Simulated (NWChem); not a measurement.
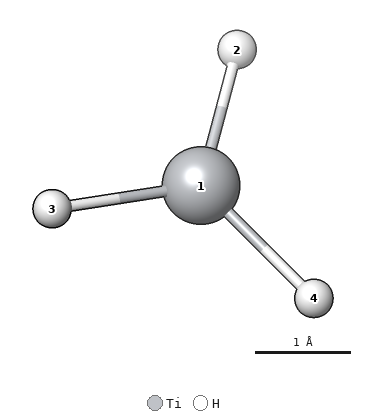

The structure as given in the input (ball-and-stick view, seen at a tilt; atoms are numbered from 1 in the order of the input). Sticks mark near contacts.

# Energy and gradient calculation, with input and output: TiH3

TiH3, multiplicity 2, SMILES [H][Ti]([H])[H], computed with MP2/6-31G**, UHF (NWChem 7.3.0).

The geometry comes from this level: GFN2-xTB.

The input:
```python
from ase import Atoms
from ase.calculators.nwchem import NWChem

system = Atoms(['Ti', 'H', 'H', 'H'], positions=[
    [-0.000130, 0.000070, 0.000140],
    [1.694600, -0.027980, 0.012960],
    [-0.823130, 1.481870, -0.017560],
    [-0.871350, -1.453960, 0.004460],
])

calc = NWChem(
    label='work',
    theory='mp2',
    memory='2200 mb',
    basis='6-31G**',
    basispar='spherical bse',
    scf={'nopen': '1', 'uhf': None, 'thresh': '1e-08', 'maxiter': '80'},
    mp2={'freeze': 'core 5', 'tight': None},
)
system.calc = calc

forces = system.get_forces()
e = system.get_potential_energy()
print(f"E = {e:.6f} eV")
print("forces (eV/A):")
for s, f in zip(system.symbols, forces):
    print(f"{s:2s} {f[0]:10.5f} {f[1]:10.5f} {f[2]:10.5f}")
```

File work.nwi:
```
title "work"

permanent_dir work

scratch_dir work

start work

geometry units angstrom nocenter noautosym noautoz
  Ti -1.2999999999999999e-04 6.9999999999999994e-05 1.3999999999999999e-04
  H  1.6946000000000001e+00 -2.7980000000000001e-02 1.2959999999999999e-02
  H  -8.2313000000000003e-01 1.4818700000000000e+00 -1.7559999999999999e-02
  H  -8.7134999999999996e-01 -1.4539599999999999e+00 4.4600000000000004e-03
end

memory 2200 mb

basis spherical bse noprint
   * library 6-31G**
end

scf
  nopen 1
  uhf
  thresh 1e-08
  maxiter 80
end
mp2
  freeze core 5
  tight
end

task mp2 gradient
```

Run as:
```bash
export ASE_NWCHEM_COMMAND="nwchem PREFIX.nwi > PREFIX.nwo"
python run.py
```

What the program printed:
```
E = -23136.658197 eV
forces (eV/A):
Ti    0.00026   -0.00021    0.00005
H     0.34257   -0.00535    0.00262
H    -0.16635    0.29876   -0.00355
H    -0.17648   -0.29321    0.00087
```

Key numbers:

```json
{"quantity": "outcome", "value": "converged"}
{"quantity": "total energy", "value": "−850.256513 hartree"}
{"quantity": "SCF energy", "value": "−850.002608 hartree"}
{"quantity": "correlation energy", "value": "−0.253905 hartree"}
{"quantity": "basis functions", "value": "49"}
{"quantity": "largest force", "value": "0.343 eV/Å"}
{"quantity": "⟨S²⟩", "value": "0.771"}
{"quantity": "hardware", "value": "1 thread of AMD EPYC (Zen 4), 16 GiB of memory available, shared host"}
{"quantity": "wall time", "value": "23 s"}
{"quantity": "peak memory", "value": "0.12 GiB"}
```
